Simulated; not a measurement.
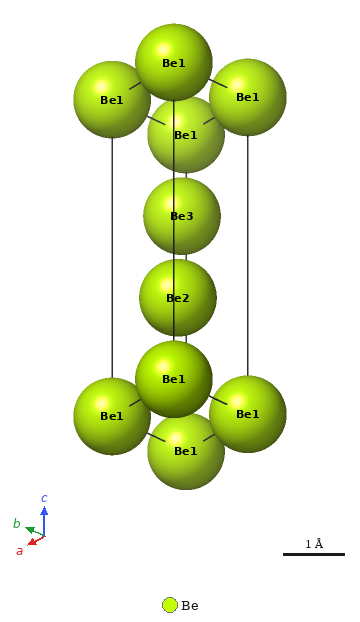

Fig. 1: The structure as given in the input (spheres-only view of the cell of the calculation, seen at an oblique angle; atoms are numbered from 1 in the order of the input). An atom can appear more than once, as a periodic image.

# Single-point calculation of Be

System: Be (3 atoms in the cell).
Method: DFT, PBE, all-electron LAPW, no spin polarisation.

Figures and captions count atoms from 1; the log counts them from 0 in places.

**Input file**
```yaml
crystal:
  lattice:
    - [0.0, 1.5786285069, -1.5786285069]
    - [-1.5786285069, 0.0, 1.5786285069]
    - [3.1572570139, 3.1572570139, 3.1572570139]
  atoms:
    - { symbol: Be, position: [0.0, 0.0, 0.0] }
    - { symbol: Be, position: [0.333333333, 0.666666667, 0.333333333] }
    - { symbol: Be, position: [0.666666667, 0.333333333, 0.666666667] }
kpoints:
  mp_grid: { grid: [19, 19, 7] }
scf:
  occupations: { method: gaussian, width: 0.1 }
hamiltonian:
  xc: pbe
  pseudopotentials: { kind: all_electron, lapw: { basis_error: 0.001 } }
output:
  forces: true
  stress: true
  eigenvalues: true
```

Run on 2 threads of Arm Neoverse V2, 24 GiB of memory available, shared host.

Run as:
```bash
dft run input.yaml --threads 2 --pin off --max-ram 4096MiB --backend cpu --events-out ev --progress --plain --runs-dir out
```

**Log**
```
LAPW: plane waves up to 6.035 Å⁻¹, error target 1.0e-3 eV per atom; small_component_spin mean_spin; Be in spheres of 1.116 Å, 4 of its electrons in bands, Dirac shells [] (how accurate: hamiltonian.pseudopotentials.lapw.basis_error, Limitations)
Engine: dft, aarch64-unknown-linux-gnu
Pseudopotentials: kind: all_electron
Pseudopotential: Be, LAPW, valence charge 4, lapw/all_electron/scalar/gaussian/Be, Koelling and Harmon's equation, gaussian nucleus
Functional definition: PBE
  parameter kappa = 0.804
  parameter beta = 0.06672455060314922
  exchange = pbe_x(kappa = kappa, mu = beta*pi^2/3)
  correlation = pbe_c(beta = beta)
Crystal: 3 atoms, lattice volume = 23.604 Å³
Basis set: ecut = 138.76962554847353 eV, 83 PW (Γ), exchange–correlation at level 2
Bands: 10, of which v1, the nominal top of the filled ones, is band 6 counted from 1 (5 counted from 0)
Symmetry: 36 space group operations
Space group: Fm-3m (ITA 225), of the structure as read, at distance tolerance 2.9e-5 Å
k-points: 250 of 2527
Non-local potential: Be, projectors of the file, none
Initial density: superposition of atomic densities (chi_scale 0.1, normalization cell)
Initial wavefunctions: plane waves of lowest kinetic energy (no species holds an atomic orbital)
Functional: x = pbe(κ = 0.804, μ = 0.2195149727645171), c = pbe(β = 0.06672455060314922)
iter 1 solved again at ethr=1.05e-5 eV; its pass at ethr=1.00e-1 eV (dr2=1.25e-3 eV) is discarded
SCF iter   1: F=—  HF=-1205.509593 eV  |F-HF|=—  |Δ(HF+E_count)|=         —  Δρ=3.58e-3  dr2=1.30e-3  ethr=1.05e-5  ⟨swp⟩=4.0  Hψ=25797  notcnv=0
preconditioner: auto → none  [metal: Δε(μ)=0.023 eV  Ē_g=11.118 eV  σ=0.100 eV  W_gap=0.13  n_scr=4 (ndim 8)  ℏωp=18.7 eV  f_vac=0.000  D(μ)=0.28/eV (n_scr^D=2)  sad-step TF]
SCF iter   2: F=—  HF=-1205.496487 eV  |F-HF|=—  |Δ(HF+E_count)|=   1.31e-2  Δρ=2.20e-3  dr2=5.15e-4  ethr=1.05e-5  ⟨swp⟩=2.0  Hψ=6102  notcnv=0
iter 3 solved again at ethr=1.38e-7 eV; its pass at ethr=4.29e-6 eV (dr2=1.66e-5 eV) is discarded
SCF iter   3: F=—  HF=-1205.494384 eV  |F-HF|=—  |Δ(HF+E_count)|=   2.10e-3  Δρ=3.84e-4  dr2=1.66e-5  ethr=1.38e-7  ⟨swp⟩=2.0  Hψ=11126  notcnv=0
SCF iter   4: F=-1205.494401 eV  HF=-1205.494401 eV  |F-HF|=6.76e-9  |Δ(HF+E_count)|=   1.69e-5  Δρ=9.98e-6  dr2=8.99e-9  ethr=1.38e-7  ⟨swp⟩=2.0  Hψ=6104  notcnv=0
SCF 1 converged in 4 iterations: F = -1205.494401 eV  dr2 = 8.99e-9
```

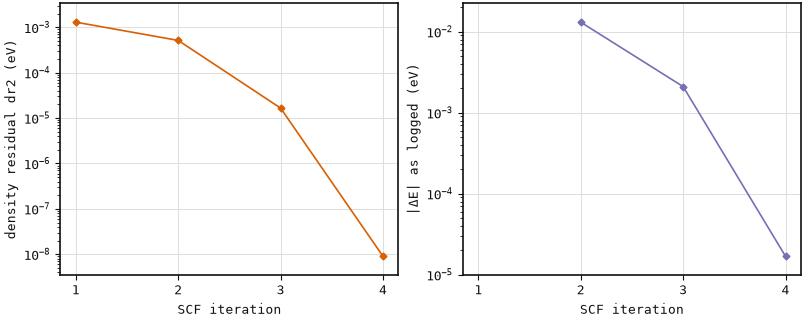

Fig. 2: Convergence of the self-consistent field: density residual dr2 and size of the energy change against the SCF iteration. The residual falls at every step.

```
SCF converged after 4 iterations
Free energy (F): -1205.494401 eV
Harris-Foulkes:  -1205.494401 eV  (|F-HF|=6.76e-9)
Internal energy: -1205.492957 eV  (E = F + TS)
E sigma→0 (E₀):  -1205.493679 eV
Entropy (-TS):   -0.001444 eV (-0.481 meV/atom)
Fermi energy:    9.192321 eV
--- Per-component energies (eV) ---
  E_band       = -526.548329
  E_kinetic    = 1197.989476
  E_xc         = -238.232570
  E_electrostatic = -2165.249863  (all electrons and nuclei)
  E_smearing   = -0.001444  (= −TS)
  E_closure    = 0.000000  (closes the sum)
  E_atoms      = -1194.542143  (free atoms, spherical and without spin; not in F)
  Σ components = -1205.494401   (vs F -1205.494401, Δ=0.00e0)
  Basis errors (estimates in eV, not in F): energy 8.0e-4 per atom: plane waves 8.0e-4 (4.4e-4 summed), levels above the bands 0.0e0, relativity 2.8e-9, radial functions 6.7e-6, core shells 0.0e0; eigenvalues (radial functions only) 8.7e-6; not estimated: angular momenta, meshes, grids; target (lapw.basis_error) 1.0e-3; muffin-tin radii Be 1.116 Å
--- Forces (eV/Å), atoms counted from 1 ---
  atom   1  Be    -0.00000000    -0.00000000     0.00000000
  atom   2  Be    -0.00000000    -0.00000000     0.00000000
  atom   3  Be     0.00000000    -0.00000000     0.00000000
  max |Σ_I F_I| component: 1.86e-24 eV/Å
--- Stress (GPa, compression-positive) ---
       -0.076743       0.072289       0.072289
        0.072289      -0.076743       0.072289
        0.072289       0.072289      -0.076743
  P = ⅓ Tr σ = -0.0767 GPa (-0.767 kbar)
--- Band table (eV; the first three rows and the last of 250) ---
  k-point 0: bands = ["-91.4143", "-91.3957", "-91.3957", "-2.7139", "0.9169", "0.9169", "14.2356", "14.2356", "26.0966", "26.0966"]
  k-point 1: bands = ["-91.4138", "-91.3991", "-91.3929", "-2.6388", "-0.0256", "1.9525", "12.1731", "16.5233", "25.8841", "25.8841"]
  k-point 2: bands = ["-91.4122", "-91.4028", "-91.3908", "-2.4135", "-0.8402", "2.9865", "10.4473", "18.9758", "25.7508", "25.7508"]
  k-point 249: bands = ["-91.3841", "-91.3839", "-91.3828", "6.4397", "6.6782", "7.7498", "9.9194", "9.9237", "10.1365", "15.6014"]
```

**Summary**

| quantity | value |
| --- | --- |
| outcome | converged |
| space group (tolerance 0.01 Å) | Fm-3m (225) |
| electrons in bands (core shells apart) | 12 |
| free energy | −1205.4944 eV |
| Fermi energy | 9.192 eV |
| pressure | −0.08 GPa |
| largest force (length of the vector) | under 0.001 eV/Å |
| wall time | 3.6 s (CPU time 6.8 s) |
| peak memory | 0.29 GiB |

Settings chosen away from the usual ones: scf.occupations.method = "gaussian", scf.occupations.width = 0.1.
